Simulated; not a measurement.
# Al2C: a trial structure relaxed

Where does Al2C go from the start given, random cell without symmetry?

Computed with an electronic-structure code (DFT PBE, scalar-relativistic, plane waves, PAW, unless a step's input says otherwise).

## Step 1: Starting point

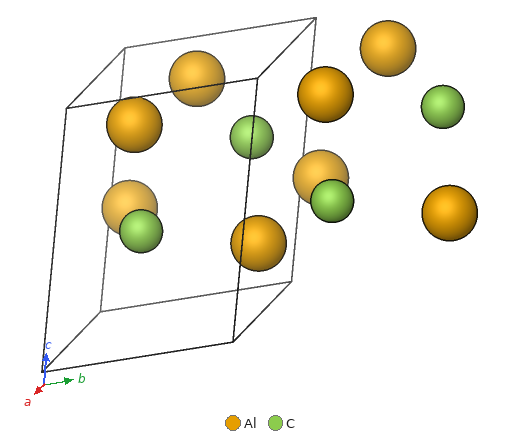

Start, viewed slightly off an axis; aluminium amber, carbon green. 1×2×1 cells are drawn.

Structure file:

```
CELL_PARAMETERS angstrom
4.40482 0.00000 0.00000
0.13148 3.85062 0.00000
-1.85478 1.07093 4.53174
ATOMIC_POSITIONS crystal
Al 0.33786 0.49233 0.90392
Al 0.02060 0.11025 0.38492
Al 0.87494 0.33352 0.87107
Al 0.64372 0.98723 0.29388
C 0.62409 0.89268 0.70254
C 0.90167 0.42949 0.46287
```

## Step 2: Coarse relaxation

File input.yaml:

```yaml
crystal:
  lattice:
    - [4.4048206384, 0.0, 0.0]
    - [0.1314811512, 3.850618288, 0.0]
    - [-1.8547809722, 1.0709344752, 4.5317357299]
  atoms:
    - { symbol: Al, position: [0.3378595541, 0.4923285244, 0.9039166525] }
    - { symbol: Al, position: [0.0206042405, 0.1102525283, 0.384921483] }
    - { symbol: Al, position: [0.8749416102, 0.3335214562, 0.8710727199] }
    - { symbol: Al, position: [0.6437213752, 0.9872268184, 0.293878313] }
    - { symbol: C, position: [0.6240859806, 0.8926818738, 0.7025369782] }
    - { symbol: C, position: [0.9016707666, 0.4294908979, 0.462868548] }
basis:
  ecutwfc: 420
kpoints:
  mp_grid: { grid: [4, 4, 4] }
hamiltonian:
  xc: pbe
scf:
  occupations: { method: gaussian, width: 0.1 }
  lower_state_search: "off"
output:
  forces: true
  stress: true
  eigenvalues: true
relax:
  adjacent_minimum: "off"
  f_tol: 0.04
  max_steps: 70
  cell: { stress_tol: 0.4 }
```

The run is started by

```bash
> dft run input.yaml --threads 1 --pin off --max-ram 2560MiB --backend cpu --events-out ev --progress --plain --runs-dir out
```

Output:

```text
Warning: RAYON_NUM_THREADS=1 ignored (pool sized by the plan → 1); use --threads N
Engine: dft, x86_64-unknown-linux-gnu
Pseudopotentials: kind: paw
Pseudopotential: Al, paw, valence charge 3, recommended cutoff 420 eV (normal), Al.paw
Pseudopotential: C, paw, valence charge 4, recommended cutoff 420 eV (normal), C.paw
Functional definition: PBE
  parameter kappa = 0.804
  parameter beta = 0.06672455060314922
  exchange = pbe_x(kappa = kappa, mu = beta*pi^2/3)
  correlation = pbe_c(beta = beta)
Crystal: 6 atoms, lattice volume = 76.864 Å³
Basis set: ecut = 420 eV, 1511 PW (Γ), exchange–correlation on 60×54×72 points (8 copies of the dense FFT grid, shifted against one another)
Bands: 16, of which v1, the nominal top of the filled ones, is band 10 counted from 1 (9 counted from 0)
Symmetry: 1 space group operations
Space group: P1 (ITA 1), of the structure as read, at distance tolerance 4.3e-5 Å
k-points: 36 of 64 (time reversal used)
Non-local potential: Al, projectors of the file, l = 0: 2, l = 1: 2, l = 2: 1
Non-local potential: C, projectors of the file, l = 0: 2, l = 1: 2, l = 2: 1
PAW form: soft (Blöchl's): semilocal exchange-correlation on the pseudo side does not see the compensation charge
PAW one-centre angular grid: Al, 110 points (default); XC on 64 Gauss nodes
PAW one-centre angular grid: C, 110 points (default); XC on 64 Gauss nodes
Initial density: superposition of atomic densities (neutral atoms: chi_scale 0, normalization atom), corrected by the library's trained network
Initial wavefunctions: pseudopotential atomic-orbital guess
Functional: x = pbe(κ = 0.804, μ = 0.2195149727645171), c = pbe(β = 0.06672455060314922)
SCF iter   1: F=—  HF=-2635.865655 eV  |F-HF|=—  |Δ(HF+E_count)|=         —  Δρ=7.94e-3  dr2=4.77e-2  ethr=1.77e-3  ⟨swp⟩=7.1  Hψ=4070  notcnv=0
preconditioner: auto → Kerker (q_TF=auto, 2.180 Å⁻¹)  [metal: Δε(μ)=0.083 eV  Ē_g=8.346 eV  σ=0.100 eV  W_gap=0.43  n_scr=12 (ndim 8)  ℏωp=18.9 eV  f_vac=0.000  D(μ)=1.10/eV (n_scr^D=4)]
SCF iter   2: F=—  HF=-2635.858729 eV  |F-HF|=—  |Δ(HF+E_count)|=   6.93e-3  Δρ=4.39e-3  dr2=1.38e-2  ethr=2.38e-4  ⟨swp⟩=1.0  Hψ=864  notcnv=0
SCF iter   3: F=—  HF=-2635.856449 eV  |F-HF|=—  |Δ(HF+E_count)|=   2.28e-3  Δρ=1.40e-3  dr2=2.56e-3  ethr=6.88e-5  ⟨swp⟩=2.6  Hψ=889  notcnv=0
SCF iter   4: F=—  HF=-2635.856042 eV  |F-HF|=—  |Δ(HF+E_count)|=   4.07e-4  Δρ=3.49e-4  dr2=9.87e-5  ethr=1.28e-5  ⟨swp⟩=2.8  Hψ=850  notcnv=0
SCF iter   5: F=—  HF=-2635.856113 eV  |F-HF|=—  |Δ(HF+E_count)|=   7.12e-5  Δρ=1.24e-4  dr2=1.76e-5  ethr=4.94e-7  ⟨swp⟩=2.2  Hψ=885  notcnv=0
SCF iter   6: F=—  HF=-2635.856113 eV  |F-HF|=—  |Δ(HF+E_count)|=   4.48e-7  Δρ=4.70e-5  dr2=2.69e-6  ethr=8.80e-8  ⟨swp⟩=2.8  Hψ=885  notcnv=0
SCF iter   7: F=—  HF=-2635.856113 eV  |F-HF|=—  |Δ(HF+E_count)|=   1.06e-7  Δρ=1.69e-5  dr2=3.09e-7  ethr=1.34e-8  ⟨swp⟩=2.9  Hψ=890  notcnv=0
SCF iter   8: F=-2635.856113 eV  HF=-2635.856113 eV  |F-HF|=6.94e-9  |Δ(HF+E_count)|=   5.94e-8  Δρ=4.46e-6  dr2=2.60e-8  ethr=5.00e-10  ⟨swp⟩=8.8  Hψ=2594  notcnv=0
SCF 1 converged in 8 iterations: F = -2635.856113 eV  dr2 = 2.60e-8
relax step   1: F+E_penalty+E_count = -2635.85611261 eV  Δ(F+E_penalty+E_count) = +0.000e0 eV  max|allowed force component| = 2.811e1 eV/Å  Δτ_max = 0.0000 Å  P = +48.991 GPa  Ω = 76.864 Å³  (8 SCF iters, dr2 threshold 1.00e-7 eV, accepted)
Crystal: 6 atoms, lattice volume = 78.962 Å³
Basis set: ecut = 420 eV, 1547 PW (Γ), exchange–correlation on 60×54×72 points (8 copies of the dense FFT grid, shifted against one another)
Initial density: handed on by an earlier stage of this run
Initial wavefunctions: those handed on with the density
SCF iter   1: F=—  HF=-2644.623348 eV  |F-HF|=—  |Δ(HF+E_count)|=         —  Δρ=3.34e-2  dr2=1.46e0  ethr=3.10e-3  ⟨swp⟩=7.1  Hψ=3601  notcnv=0
preconditioner: auto → Kerker (q_TF=auto, 2.170 Å⁻¹)  [metal: Δε(μ)=0.077 eV  Ē_g=8.517 eV  σ=0.100 eV  W_gap=0.41  n_scr=12 (ndim 8)  ℏωp=18.7 eV  f_vac=0.000  D(μ)=1.79/eV (n_scr^D=10)]
SCF iter   2: F=—  HF=-2644.313158 eV  |F-HF|=—  |Δ(HF+E_count)|=   3.10e-1  Δρ=1.32e-2  dr2=1.87e-1  ethr=3.10e-3  ⟨swp⟩=2.9  Hψ=1322  notcnv=0  defer=41
SCF iter   3: F=—  HF=-2644.263712 eV  |F-HF|=—  |Δ(HF+E_count)|=   4.94e-2  Δρ=5.17e-3  dr2=3.50e-2  ethr=9.35e-4  ⟨swp⟩=3.0  Hψ=939  notcnv=0  defer=41
SCF iter   4: F=—  HF=-2644.254385 eV  |F-HF|=—  |Δ(HF+E_count)|=   9.33e-3  Δρ=1.09e-3  dr2=1.22e-3  ethr=1.75e-4  ⟨swp⟩=2.6  Hψ=846  notcnv=0  defer=41
SCF iter   5: F=—  HF=-2644.254141 eV  |F-HF|=—  |Δ(HF+E_count)|=   2.44e-4  Δρ=3.79e-4  dr2=1.63e-4  ethr=6.10e-6  ⟨swp⟩=2.6  Hψ=885  notcnv=0  defer=41
SCF iter   6: F=—  HF=-2644.254103 eV  |F-HF|=—  |Δ(HF+E_count)|=   3.76e-5  Δρ=1.13e-4  dr2=1.48e-5  ethr=8.13e-7  ⟨swp⟩=2.7  Hψ=956  notcnv=0  defer=41
SCF iter   7: F=—  HF=-2644.254104 eV  |F-HF|=—  |Δ(HF+E_count)|=   6.03e-7  Δρ=2.61e-5  dr2=9.24e-7  ethr=7.40e-8  ⟨swp⟩=2.0  Hψ=873  notcnv=0  defer=41
SCF iter   8: F=-2644.254104 eV  HF=-2644.254104 eV  |F-HF|=7.53e-9  |Δ(HF+E_count)|=   1.92e-7  Δρ=6.28e-6  dr2=5.58e-8  ethr=3.00e-9  ⟨swp⟩=9.6  Hψ=2952  notcnv=0
SCF 2 converged in 8 iterations: F = -2644.254104 eV  dr2 = 5.58e-8
relax step   2: F+E_penalty+E_count = -2644.25410404 eV  Δ(F+E_penalty+E_count) = -8.398e0 eV  max|allowed force component| = 1.365e1 eV/Å  Δτ_max = 0.1977 Å  P = +21.455 GPa  Ω = 78.962 Å³  energy of the carried Pulay correction = -2.261e-3 eV  (8 SCF iters, dr2 threshold 6.00e-7 eV, accepted)
Crystal: 6 atoms, lattice volume = 79.508 Å³
Basis set: ecut = 420 eV, 1541 PW (Γ), exchange–correlation on 60×54×72 points (8 copies of the dense FFT grid, shifted against one another)
SCF iter   1: F=—  HF=-2648.268168 eV  |F-HF|=—  |Δ(HF+E_count)|=         —  Δρ=2.98e-2  dr2=1.16e0  ethr=3.10e-3  ⟨swp⟩=7.1  Hψ=3506  notcnv=0
preconditioner: auto → Kerker (q_TF=auto, 2.168 Å⁻¹)  [metal: Δε(μ)=0.089 eV  Ē_g=8.809 eV  σ=0.100 eV  W_gap=0.43  n_scr=12 (ndim 8)  ℏωp=18.6 eV  f_vac=0.000  D(μ)=1.63/eV (n_scr^D=10)]
SCF iter   2: F=—  HF=-2648.014946 eV  |F-HF|=—  |Δ(HF+E_count)|=   2.53e-1  Δρ=1.11e-2  dr2=1.49e-1  ethr=3.10e-3  ⟨swp⟩=2.9  Hψ=1262  notcnv=0  defer=41
SCF iter   3: F=—  HF=-2647.975011 eV  |F-HF|=—  |Δ(HF+E_count)|=   3.99e-2  Δρ=3.90e-3  dr2=2.13e-2  ethr=7.43e-4  ⟨swp⟩=2.8  Hψ=887  notcnv=0  defer=43
SCF iter   4: F=—  HF=-2647.969337 eV  |F-HF|=—  |Δ(HF+E_count)|=   5.67e-3  Δρ=8.72e-4  dr2=7.68e-4  ethr=1.06e-4  ⟨swp⟩=2.4  Hψ=818  notcnv=0  defer=43
SCF iter   5: F=—  HF=-2647.969214 eV  |F-HF|=—  |Δ(HF+E_count)|=   1.23e-4  Δρ=3.38e-4  dr2=1.29e-4  ethr=3.84e-6  ⟨swp⟩=2.5  Hψ=864  notcnv=0  defer=43
SCF iter   6: F=—  HF=-2647.969294 eV  |F-HF|=—  |Δ(HF+E_count)|=   7.94e-5  Δρ=7.89e-5  dr2=6.93e-6  ethr=6.45e-7  ⟨swp⟩=2.8  Hψ=966  notcnv=0  defer=43
SCF iter   7: F=-2647.969294 eV  HF=-2647.969294 eV  |F-HF|=4.89e-8  |Δ(HF+E_count)|=   2.56e-7  Δρ=1.63e-5  dr2=3.35e-7  ethr=3.00e-9  ⟨swp⟩=7.9  Hψ=3043  notcnv=0
SCF 3 converged in 7 iterations: F = -2647.969294 eV  dr2 = 3.35e-7
relax step   3: F+E_penalty+E_count = -2647.96929392 eV  Δ(F+E_penalty+E_count) = -3.715e0 eV  max|allowed force component| = 5.599e0 eV/Å  Δτ_max = 0.1927 Å  P = +9.947 GPa  Ω = 79.508 Å³  energy of the carried Pulay correction = -2.839e-3 eV  (7 SCF iters, dr2 threshold 6.00e-7 eV, accepted)
[... from here on, the SCF cycles and remarks between the steps are left out ...]
relax step   4: F+E_penalty+E_count = -2649.50123716 eV  Δ(F+E_penalty+E_count) = -1.532e0 eV  max|allowed force component| = 1.579e0 eV/Å  Δτ_max = 0.1663 Å  P = +6.348 GPa  Ω = 79.882 Å³  energy of the carried Pulay correction = -3.234e-3 eV  (7 SCF iters, dr2 threshold 6.00e-7 eV, accepted)
relax step   5: F+E_penalty+E_count = -2650.21219741 eV  Δ(F+E_penalty+E_count) = -7.110e-1 eV  max|allowed force component| = 8.724e-1 eV/Å  Δτ_max = 0.1134 Å  P = +3.246 GPa  Ω = 79.999 Å³  energy of the carried Pulay correction = -3.356e-3 eV  (6 SCF iters, dr2 threshold 6.00e-7 eV, accepted)
relax step   6: F+E_penalty+E_count = -2650.48486202 eV  Δ(F+E_penalty+E_count) = -2.727e-1 eV  max|allowed force component| = 3.022e-1 eV/Å  Δτ_max = 0.0968 Å  P = +0.086 GPa  Ω = 80.145 Å³  energy of the carried Pulay correction = -3.509e-3 eV  (6 SCF iters, dr2 threshold 6.00e-7 eV, accepted)
relax step   7: F+E_penalty+E_count = -2650.51160769 eV  Δ(F+E_penalty+E_count) = -2.675e-2 eV  max|allowed force component| = 1.964e-1 eV/Å  Δτ_max = 0.2000 Å  P = +0.193 GPa  Ω = 80.525 Å³  energy of the carried Pulay correction = -3.906e-3 eV  (6 SCF iters, dr2 threshold 6.00e-7 eV, accepted)
relax step   8: F+E_penalty+E_count = -2650.54879502 eV  Δ(F+E_penalty+E_count) = -3.719e-2 eV  max|allowed force component| = 3.436e-1 eV/Å  Δτ_max = 0.2000 Å  P = +0.476 GPa  Ω = 81.017 Å³  energy of the carried Pulay correction = -4.417e-3 eV  (6 SCF iters, dr2 threshold 6.00e-7 eV, accepted)
relax step   9: F+E_penalty+E_count = -2650.63927529 eV  Δ(F+E_penalty+E_count) = -9.048e-2 eV  max|allowed force component| = 5.506e-1 eV/Å  Δτ_max = 0.2000 Å  P = +0.254 GPa  Ω = 81.043 Å³  energy of the carried Pulay correction = -4.444e-3 eV  (7 SCF iters, dr2 threshold 6.00e-7 eV, accepted)
relax step  10: F+E_penalty+E_count = -2650.62553516 eV  Δ(F+E_penalty+E_count) = +1.374e-2 eV  max|allowed force component| = 9.855e-1 eV/Å  Δτ_max = 0.1949 Å  P = +1.060 GPa  Ω = 80.705 Å³  energy of the carried Pulay correction = -4.094e-3 eV  (6 SCF iters, dr2 threshold 6.00e-7 eV, rejected (line search))
relax step  11: F+E_penalty+E_count = -2650.70828243 eV  Δ(F+E_penalty+E_count) = -6.901e-2 eV  max|allowed force component| = 8.118e-2 eV/Å  Δτ_max = 0.0974 Å  P = +0.174 GPa  Ω = 80.971 Å³  energy of the carried Pulay correction = -4.370e-3 eV  (8 SCF iters, accepted)
relax step  12: F+E_penalty+E_count = -2650.71263391 eV  Δ(F+E_penalty+E_count) = -4.351e-3 eV  max|allowed force component| = 2.614e-2 eV/Å  Δτ_max = 0.0160 Å  P = +0.097 GPa  Ω = 81.037 Å³  energy of the carried Pulay correction = -4.438e-3 eV  (5 SCF iters, dr2 threshold 6.00e-7 eV, accepted)
relax step  13: F+E_penalty+E_count = -2650.82809336 eV  Δ(F+E_penalty+E_count) = -1.155e-1 eV  max|allowed force component| = 2.459e-2 eV/Å  Δτ_max = 0.0000 Å  P = +1.258 GPa  Ω = 81.037 Å³  stress off target by 2.63e0 GPa  SCF on the basis re-selected at this cell (its energy is not comparable with the rows above)  (6 SCF iters)
relax step  14: F+E_penalty+E_count = -2650.83624778 eV  Δ(F+E_penalty+E_count) = -8.154e-3 eV  max|allowed force component| = 4.828e-2 eV/Å  Δτ_max = 0.0397 Å  P = +0.274 GPa  Ω = 81.963 Å³  energy of the carried Pulay correction = -9.127e-4 eV  (5 SCF iters, dr2 threshold 6.00e-7 eV, accepted)
relax step  15: F+E_penalty+E_count = -2650.83847056 eV  Δ(F+E_penalty+E_count) = -2.223e-3 eV  max|allowed force component| = 2.368e-2 eV/Å  Δτ_max = 0.0088 Å  P = -0.079 GPa  Ω = 82.125 Å³  energy of the carried Pulay correction = -1.111e-3 eV  (5 SCF iters, dr2 threshold 6.00e-7 eV, accepted)
Basis set: ecut = 420 eV, 1605 PW (Γ), exchange–correlation on 80×48×80 points (8 copies of the dense FFT grid, shifted against one another)
iter 1 solved again at ethr=8.62e-8 eV; its pass at ethr=3.10e-3 eV (dr2=1.72e-5 eV) is discarded
SCF iter   1: F=—  HF=-2650.839852 eV  |F-HF|=—  |Δ(HF+E_count)|=         —  Δρ=6.83e-5  dr2=5.63e-7  ethr=8.62e-8  ⟨swp⟩=3.0  Hψ=5166  notcnv=0
preconditioner: auto → Kerker (q_TF=auto, 2.156 Å⁻¹)  [metal: Δε(μ)=0.025 eV  Ē_g=9.134 eV  σ=0.100 eV  W_gap=0.14  n_scr=10 (ndim 8)  ℏωp=18.3 eV  f_vac=0.000  D(μ)=0.86/eV (n_scr^D=6)]
SCF iter   2: F=—  HF=-2650.839867 eV  |F-HF|=—  |Δ(HF+E_count)|=   1.49e-5  Δρ=3.63e-5  dr2=1.95e-7  ethr=2.82e-9  ⟨swp⟩=2.6  Hψ=956  notcnv=0
SCF iter   3: F=—  HF=-2650.839868 eV  |F-HF|=—  |Δ(HF+E_count)|=   8.44e-7  Δρ=3.09e-6  dr2=1.60e-8  ethr=9.76e-10  ⟨swp⟩=2.0  Hψ=924  notcnv=0
SCF iter   4: F=-2650.839868 eV  HF=-2650.839868 eV  |F-HF|=6.22e-10  |Δ(HF+E_count)|=  1.15e-10  Δρ=1.43e-6  dr2=3.35e-9  ethr=1.92e-11  ⟨swp⟩=5.6  Hψ=2441  notcnv=0
SCF 16 converged in 4 iterations: F = -2650.839868 eV  dr2 = 3.35e-9
relax step  16: F+E_penalty+E_count = -2650.83986771 eV  Δ(F+E_penalty+E_count) = -1.397e-3 eV  max|allowed force component| = 2.378e-2 eV/Å  Δτ_max = 0.0000 Å  P = -0.075 GPa  Ω = 82.125 Å³  stress off target by 1.84e-1 GPa  SCF on the basis re-selected at this cell (its energy is not comparable with the rows above)  (4 SCF iters)
basis re-selected at this cell: Δ(F+E_penalty+E_count) = -1.397e-3 eV, ΔP = +0.004 GPa vs the last step (what re-selecting the basis moved, of the pressure what is left beyond the Pulay correction that the steps carried, after the strain that the cell walked since its last selection, with what the two solves' SCF thresholds leave and, on support functions, any second-order correction that the steps lacked; it is no measure of the basis error at this ecutwfc). The dense FFT grid was sized anew with the basis: this SCF ran on 40×24×40 points, the steps before it on 36×24×40, so part of this shift can come from that change (see relax.cell in the input reference). This SCF's stress stands 1.84e-1 GPa from its target on what of the cell is left free (relax.cell.stress_tol is 4.00e-1 GPa) and its largest allowed force component is 2.38e-2 eV/Å (relax.f_tol is 4.00e-2 eV/Å): within both
SCF converged after 4 iterations
Free energy (F): -2650.839868 eV
Harris-Foulkes:  -2650.839868 eV  (|F-HF|=6.22e-10)
Internal energy: -2650.835560 eV  (E = F + TS)
E sigma→0 (E₀):  -2650.837714 eV
Entropy (-TS):   -0.004308 eV (-0.718 meV/atom)
Fermi energy:    7.455092 eV
--- Per-component energies (eV) ---
  E_band       = 42.049434
  E_kinetic    = 273.332122
  E_local      = -307.767506  (includes V_loc(G=0)·N_el)
  E_nonlocal   = 93.892085
  E_hartree    = 123.500524
  E_xc         = -256.557980
  E_vxc        = -236.964044  (∫ρ·V_xc dr)
  E_paw        = -2067.633764  (= ΣΔE_a)
  E_vpaw       = -27.445069  (= ΣTr[D̂ρ^β])
  E_aug_tail   = 0.000007  (compensation charges beyond the density's cutoff)
  E_ewald      = -509.601048
  E_smearing   = -0.004308  (= −TS)
  E_closure    = 0.000000  (closes the sum)
  Σ components = -2650.839868   (vs F -2650.839868, Δ=0.00e0)
--- Forces (eV/Å), atoms counted from 1 ---
  atom   1  Al    -0.00096496     0.00232110    -0.02334112
  atom   2  Al     0.00003041    -0.00142966     0.02378131
  atom   3  Al     0.00016055     0.00226926    -0.02307911
  atom   4  Al     0.00032256    -0.00223355     0.02344319
  atom   5  C     -0.00037326    -0.00105286    -0.00879568
  atom   6  C      0.00082431     0.00012572     0.00799195
  max |Σ_I F_I| component: 5.42e-7 eV/Å
--- Stress (GPa, compression-positive) ---
       -0.013776      -0.000285      -0.047437
       -0.000289      -0.043556       0.020698
       -0.047443       0.020707      -0.167379
  P = ⅓ Tr σ = -0.0749 GPa (-0.749 kbar)
--- Band table (eV; the first three rows and the last of 36) ---
  k-point 0: bands = ["-6.2838", "-3.4007", "-0.0413", "1.9218", "2.0051", "3.2766", "3.8443", "5.5264", "6.9491", "7.2241", "10.2025", "10.4082", "12.5036", "12.8632", "13.9286", "14.1714"]
  k-point 1: bands = ["-6.1568", "-3.5441", "-0.2274", "0.2229", "3.2832", "4.5658", "4.9954", "5.4714", "7.0070", "7.0694", "8.3962", "11.3022", "11.5482", "11.8088", "12.8014", "13.6951"]
  k-point 2: bands = ["-6.0100", "-3.7079", "-0.4373", "-0.3851", "4.0064", "5.4207", "5.7278", "6.5013", "6.8688", "7.0613", "7.6195", "9.3695", "10.4728", "11.3682", "12.9460", "13.8244"]
  k-point 35: bands = ["-3.4710", "-3.3357", "-0.2319", "0.2363", "2.8859", "3.5530", "4.3256", "4.5702", "6.1101", "6.2166", "8.0659", "10.0757", "10.0785", "10.4094", "11.4111", "12.7563"]
--- Relaxed structure (14 steps of the walk, 13 accepted, 2 SCFs on fresh bases) ---
  F+E_penalty+E_count = -2650.83986771 eV   max|allowed force component| = 2.378e-2 eV/Å   (the final SCF, on the basis selected at the relaxed cell)
  cell:  # Å, volume = 82.1249 Å³
    - [5.420306345518934, -0.104941389332336, -0.19056495873410623]
    - [0.0700548127985436, 3.131474823430906, 0.2548099007683887]
    - [-2.5039513212150704, 1.2225625067591008, 5.0207587663033255]
  atoms:
    - { symbol: Al, position: [0.36564644624123865, 0.34300470211882855, 0.8325240874097118] }
    - { symbol: Al, position: [0.10198724576790669, 0.07210560140328717, 0.3738674531599788] }
    - { symbol: Al, position: [0.830278392582761, 0.3430287675033522, 0.8324736591212974] }
    - { symbol: Al, position: [0.637343870096202, 1.0721762270595592, 0.3739191743643953] }
    - { symbol: C, position: [0.5224045031601796, 0.9188880273759399, 0.6807090599747221] }
    - { symbol: C, position: [0.9452230693517112, 0.4962987735390332, 0.525701260569894] }
```

Run time: 3.8 min. Hardware: 1 thread of Intel Xeon at 2.50GHz (Skylake/Cascade Lake), shared host; peak memory 0.39 GiB.

The steps of the relaxation:

```
step  E - E(step 1) (eV/cell)  largest force component (eV/Å)  pressure (GPa)  volume (Å³)
   1                   0.0000                         28.1060           48.99        76.86
   2                  -8.3980                         13.6530           21.46        78.96
   3                 -12.1132                          5.5992            9.95        79.51
   4                 -13.6451                          1.5790            6.35        79.88
   5                 -14.3561                          0.8724            3.25        80.00
   6                 -14.6287                          0.3022            0.09        80.15
   7                 -14.6555                          0.1964            0.19        80.53
   8                 -14.6927                          0.3436            0.48        81.02
   9                 -14.7832                          0.5506            0.25        81.04
  10                 -14.7694                          0.9855            1.06        80.71
  11                 -14.8522                          0.0812            0.17        80.97
  12                 -14.8565                          0.0261            0.10        81.04
  13                 -14.9720                          0.0246            1.26        81.04
  14                 -14.9801                          0.0483            0.27        81.96
  15                 -14.9824                          0.0237           -0.08        82.12
  16                 -14.9838                          0.0238           -0.07        82.12
```

Step 1 is the start. Steps 13, 16 each repeat the geometry before them on a plane-wave basis chosen anew, so the energy can jump there without any move. Step 10 was tried and not accepted.

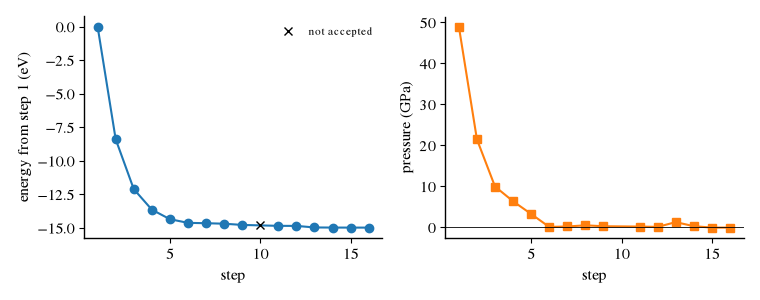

Energy and pressure along the relaxation.

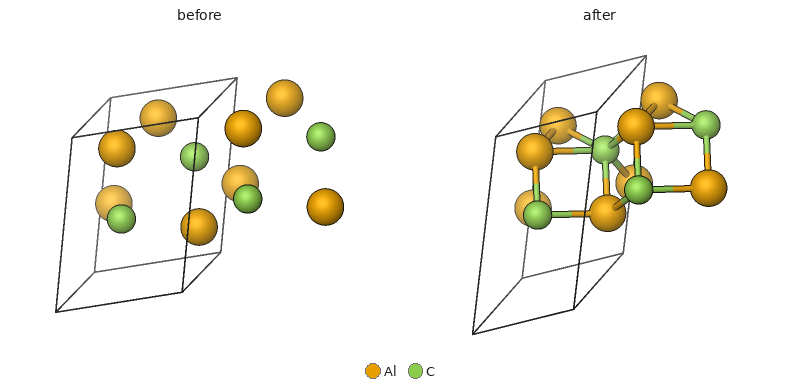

The structure before (left) and after (right) the relaxation, drawn at the same scale.

|  | before | after | change |
| --- | --- | --- | --- |
| a (Å) | 4.405 | 5.425 | +23.2 % |
| b (Å) | 3.853 | 3.143 | -18.4 % |
| c (Å) | 5.012 | 5.742 | +14.6 % |
| α (°) | 78.41 | 74.14 | -5.4 % |
| β (°) | 111.72 | 118.07 | +5.7 % |
| γ (°) | 88.04 | 89.99 | +2.2 % |
| volume (Å³/atom) | 12.81 | 13.69 | +6.8 % |
| shortest distance (Å) | 1.497 | 2.072 | +38.4 % |
| space group (0.01 Å) | P1 | C2/m | changed |

[end of part 1 of 3]
